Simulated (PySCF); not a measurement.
C6H7NOS

```xyz
16

N     3.5183    0.7787    1.1422
C     2.4483    0.6362    0.7572
C     1.1322    0.4425    0.2650
C     0.2930    1.4768    0.2327
S    -1.4104    1.4356   -0.3858
O    -2.1935    2.1697    0.6048
C    -1.6257   -0.3763   -0.0468
C    -0.5457   -1.1029   -0.8240
C     0.8159   -0.9668   -0.1492
H     0.5862    2.4580    0.5753
H    -2.6241   -0.6370   -0.3945
H    -1.5662   -0.5387    1.0281
H    -0.5013   -0.6835   -1.8326
H    -0.7906   -2.1631   -0.9161
H     1.6048   -1.3256   -0.8160
H     0.8512   -1.5947    0.7483
```

Geometry: GFN2-xTB.

All numbers below come from PySCF 2.14.0, PBE0/def2-SVPD, SCF density, gas phase.

What can the converged electron density and electron localisation function tell about the bonding?

Answer. C–N (1.15 Å): ρ at the midpoint is about 3.6 e/Å³; the ELF peaks at about 0.85 between the atoms; a short, multiple covalent bond.
C–C (1.33 Å): ρ is about 2.3 e/Å³ halfway; the ELF peaks at about 0.90 between the atoms (a multiple bond).
C–S (1.81 Å): the density is about 1.3 e/Å³ at the midpoint; the ELF peaks at about 0.95 between the atoms, as expected for localised, covalent bonding.
C–H (1.08 Å): ρ is about 2 e/Å³ halfway; the ELF climbs to about 1 towards the hydrogen, as it does in any bond to H (a covalent bond by its length).

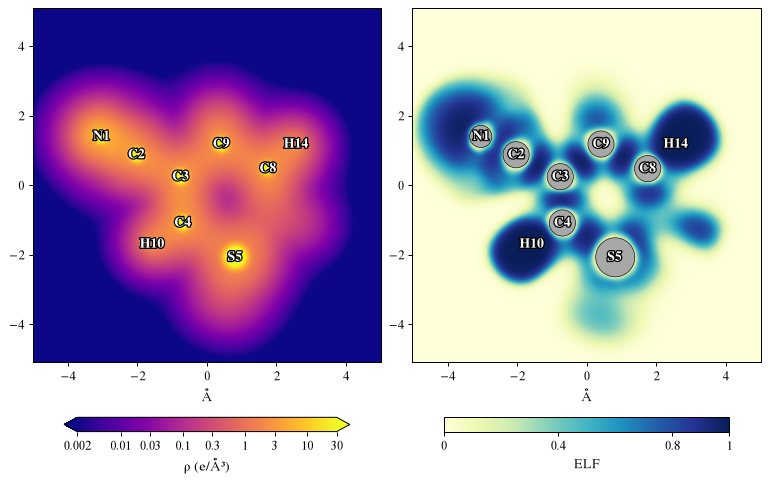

Computed electron density and electron localisation function on the plane of atoms C3, C4 and H10, in this order. Grey discs cover the atomic cores in the ELF map. 

Time and hardware: the TDDFT PBE0/def2-SVPD run behind this (16 atoms in its input) took 61 s of wall time on one thread of Intel Xeon Platinum 8488C, with a peak memory of 1 GiB. The host was shared, so the time is rough.
